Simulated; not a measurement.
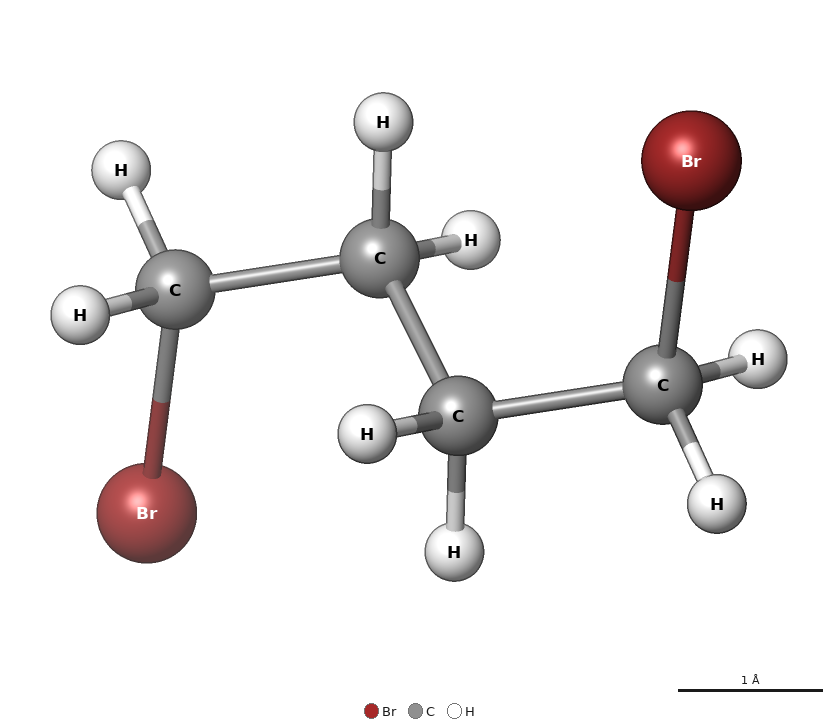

The picture shows the input geometry.

Input file:

```yaml
crystal:
  periodic: [false, false, false]
  atoms:
    - {symbol: Br, position_ang: [-2.338116, 0.255883, 1.932084]}
    - {symbol: C, position_ang: [-0.430273, 0.649062, 1.780677]}
    - {symbol: C, position_ang: [0.043994, 0.671658, 0.349712]}
    - {symbol: C, position_ang: [-0.043226, -0.671916, -0.349366]}
    - {symbol: C, position_ang: [0.429813, -0.649096, -1.780726]}
    - {symbol: Br, position_ang: [2.337135, -0.254075, -1.933902]}
    - {symbol: H, position_ang: [0.070026, -0.119655, 2.368084]}
    - {symbol: H, position_ang: [-0.301572, 1.613600, 2.266291]}
    - {symbol: H, position_ang: [1.088476, 1.005045, 0.362417]}
    - {symbol: H, position_ang: [-0.518637, 1.424468, -0.211631]}
    - {symbol: H, position_ang: [0.520148, -1.424514, 0.211517]}
    - {symbol: H, position_ang: [-1.087598, -1.005695, -0.361286]}
    - {symbol: H, position_ang: [-0.071764, 0.119048, -2.367788]}
    - {symbol: H, position_ang: [0.301604, -1.613831, -2.266082]}
basis:
  gaussian: {orbitals: def2-SVP}
hamiltonian: {xc: {name: BLYP}, dispersion: d3bjatm}
md: {timestep: 1 fs, n_steps: 50, ensemble: nve, temperature: 500, initial_velocities: maxwell_boltzmann, seed: 93}
```

It was started with:

```sh
dft run in.yaml --threads 2 --pin off --events-out ev --progress --plain --max-ram 31744MiB --backend cpu
```

What the program printed (its end):

```
mean field -144349.61015433 eV, -5304.7503294916 hartree, gradient 2.2e-5 eV, S^2 0.000000; 1 other end points of the search recorded, 0 dependent functions left out
the calculation of the forces begins
reference -144349.61053513 eV, -5304.7503434860 hartree; 51, 51 occupied and 109, 109 virtual orbitals, 1786 factors
md step    50: t =    50.00 fs  T =   313.5 K  F+E_penalty+E_count = -144350.42032155 eV  E_kin = 0.486321 eV  conserved = -144349.93400042 eV  (30 SCF iters, 3 dispersion substeps)
Total energy: -144350.42070235 eV, -5304.7801165821 hartree
Atom 0 at    -2.291310     0.278289     1.876956 Å, force    -1.825141    -0.048435    -0.052714 eV/Å
Atom 1 at    -0.395415     0.603117     1.810406 Å, force     0.650151     0.434427     0.988122 eV/Å
Atom 2 at     0.131017     0.560734     0.378805 Å, force     0.384073     0.566838     0.027125 eV/Å
Atom 3 at    -0.024651    -0.780810    -0.318376 Å, force    -0.751752    -0.732076    -0.320780 eV/Å
Atom 4 at     0.404145    -0.740028    -1.805177 Å, force    -0.391583    -1.023183     0.524139 eV/Å
Atom 5 at     2.273274    -0.209135    -1.891008 Å, force     0.976345     0.336276    -0.508111 eV/Å
Atom 6 at    -0.085363    -0.254717     2.455077 Å, force     0.713061     0.563336    -0.267953 eV/Å
Atom 7 at    -0.278365     1.603741     2.360719 Å, force     0.285769    -1.109776    -0.720000 eV/Å
Atom 8 at     1.235104     0.815546     0.354666 Å, force    -0.774784     0.195312     0.149642 eV/Å
Atom 9 at    -0.461524     1.307557    -0.227746 Å, force     0.600261    -0.116334     0.319998 eV/Å
Atom 10 at     0.477739    -1.645300     0.228446 Å, force    -0.110620     0.799477    -0.436740 eV/Å
Atom 11 at    -1.112570    -1.039117    -0.319074 Å, force     0.159791    -0.050860     0.000236 eV/Å
Atom 12 at    -0.205618    -0.086287    -2.484999 Å, force     0.304420    -0.212470     0.510460 eV/Å
Atom 13 at     0.415482    -1.791233    -2.174633 Å, force    -0.219992     0.397470    -0.213426 eV/Å
Dipole moment:     0.013025    -0.057188    -0.000287 e Å
```

The calculation finished and met its thresholds.

Cost: the calculation behind this (14 atoms in its input) took 2.6 min (wall time) on 2 threads of AMD EPYC 7R13. The host was shared with other jobs. The program was a development build.
